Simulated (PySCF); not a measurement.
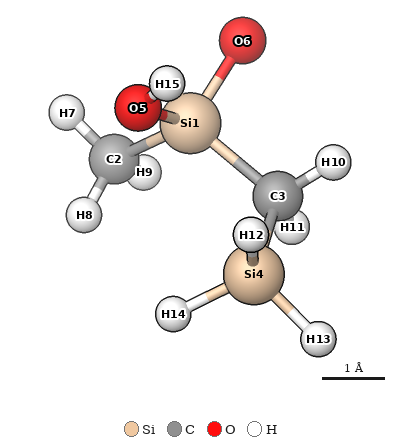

*The input geometry (ball-and-stick view, seen at a tilt; atoms are numbered from 1 in the order of the input).*

**EPR calculation of C₂H₉O₂Si₂**

The run: EPR calculation of C₂H₉O₂Si₂, multiplicity 2. Method and program: UKS BHandHLYP, IGLO-III on C O Si, pcH-1 on H, non-relativistic, mean-field spin-orbit, GIAO (PySCF 2.14.0).

**The input**
```
{"job": {"kind": "epr", "xc": "BHandHLYP"}, "charge": 0, "multiplicity": 2}
Si    -0.037470    -0.916250    -0.551782
C     -1.818578    -1.197946    -0.114130
C      0.949699    -0.052983     0.796557
Si     0.846331     1.824385     0.646838
O     -0.059177    -0.026891    -1.958026
O      0.847583    -2.334511    -0.681003
H     -2.328304    -1.758426    -0.912013
H     -2.333906    -0.231813    -0.000032
H     -1.907405    -1.763809     0.824400
H      2.010169    -0.352337     0.744536
H      0.570110    -0.378303     1.779191
H      1.594869     2.291560    -0.558556
H      1.446675     2.471429     1.854464
H     -0.577336     2.263011     0.531484
H      0.785845     0.137339    -2.386972
```

The first line tells a small driver script what to run in PySCF; the rest is the geometry in Å.

Run on 1 CPU thread, shared host.

Launch command:
```bash
OMP_NUM_THREADS=1 python <driver script> task.json out
```

**Output**
```
UKS, coarse grid
  cycle   1  E = -810.71436483  |g| = 8.26e-01
  cycle   2  E = -809.54172422  |g| = 1.77e+00
  cycle   3  E = -811.04572726  |g| = 2.19e-01
  cycle   4  E = -811.06461472  |g| = 2.40e-01
  cycle   5  E = -811.08773001  |g| = 1.06e-01
  cycle   6  E = -811.09714948  |g| = 3.61e-02
  cycle   7  E = -811.09880054  |g| = 1.23e-02
  cycle   8  E = -811.09894812  |g| = 5.11e-03
  cycle   9  E = -811.09902200  |g| = 4.46e-03
  cycle  10  E = -811.09907311  |g| = 2.26e-03
  cycle  11  E = -811.09910352  |g| = 1.72e-03
  cycle  12  E = -811.09912406  |g| = 1.18e-03
  cycle  13  E = -811.09913468  |g| = 8.38e-04
  cycle  14  E = -811.09913979  |g| = 7.67e-04
UKS, final grid
  cycle   1  E = -811.09918115  |g| = 7.37e-04
  cycle   2  E = -811.09918359  |g| = 7.19e-04
  cycle   3  E = -811.09918498  |g| = 6.81e-04
  cycle   4  E = -811.09920202  |g| = 5.34e-04
  cycle   5  E = -811.09921493  |g| = 2.89e-04
  cycle   6  E = -811.09921650  |g| = 1.83e-04
  cycle   7  E = -811.09921744  |g| = 9.76e-05
  cycle   8  E = -811.09921752  |g| = 4.62e-05
  cycle   9  E = -811.09921753  |g| = 3.15e-05
  cycle  10  E = -811.09921754  |g| = 2.09e-05
E = -811.09921754 Eh   <S^2> = 0.7551 (exact 0.7500)
g shifts (ppm)      1          2          3
  rmc          -287       -287       -287
  gc            -21         45         59
  oz_so         121      10929      46866
  total        -187      10687      46638
hyperfine (MHz)  atom isotope    a_iso     a_fc   dipolar eigenvalues
    0  29Si      50.66      50.66     -3.05     -1.08      4.14
    1   13C      10.08      10.08     -1.98     -1.77      3.75
    2   13C      31.44      31.44     -6.60     -6.03     12.62
    3  29Si     -10.34     -10.34     -4.35      1.90      2.46
    4   17O       1.82       1.82     -1.07      0.37      0.71
    5   17O     -57.60     -57.60   -261.75    129.26    132.48
    6    1H      -2.19      -2.19     -2.77     -1.79      4.55
    7    1H       1.95       1.95     -1.78     -1.14      2.92
    8    1H      -1.30      -1.30     -2.48     -1.81      4.29
    9    1H       2.50       2.50     -6.57     -1.57      8.14
   10    1H      -4.95      -4.95     -4.71     -1.18      5.89
   11    1H      -0.70      -0.70     -1.03     -0.64      1.67
   12    1H      10.64      10.64     -0.80     -0.41      1.21
   13    1H      -0.47      -0.47     -0.94     -0.59      1.54
   14    1H      -0.29      -0.29     -2.79     -2.25      5.04
```

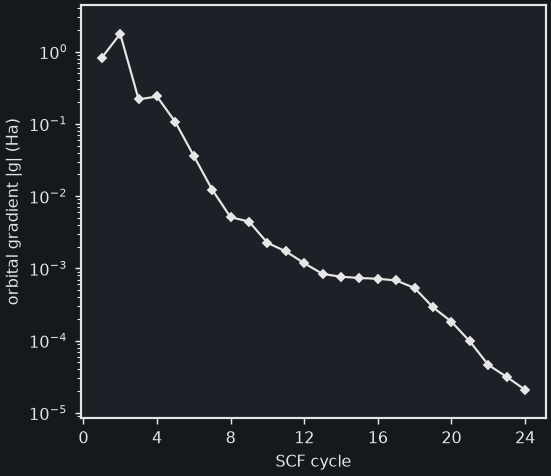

*Convergence of the self-consistent field: orbital gradient |g| against the SCF cycle.*

All cycles printed in the log are drawn one after another.

**Results in brief**

- outcome: converged
- total energy: −811.099218 hartree
- ⟨S²⟩: 0.755
- isotropic g: 2.0214
- wall time: 96 s
- peak memory: 1.3 GiB

**Remarks**

Checks after the run noted: orbitally degenerate or nearly so: second-order g, spin-orbit hyperfine and D do not apply.

Hardware used: one thread of Arm Neoverse V1. The machine was shared with other jobs.
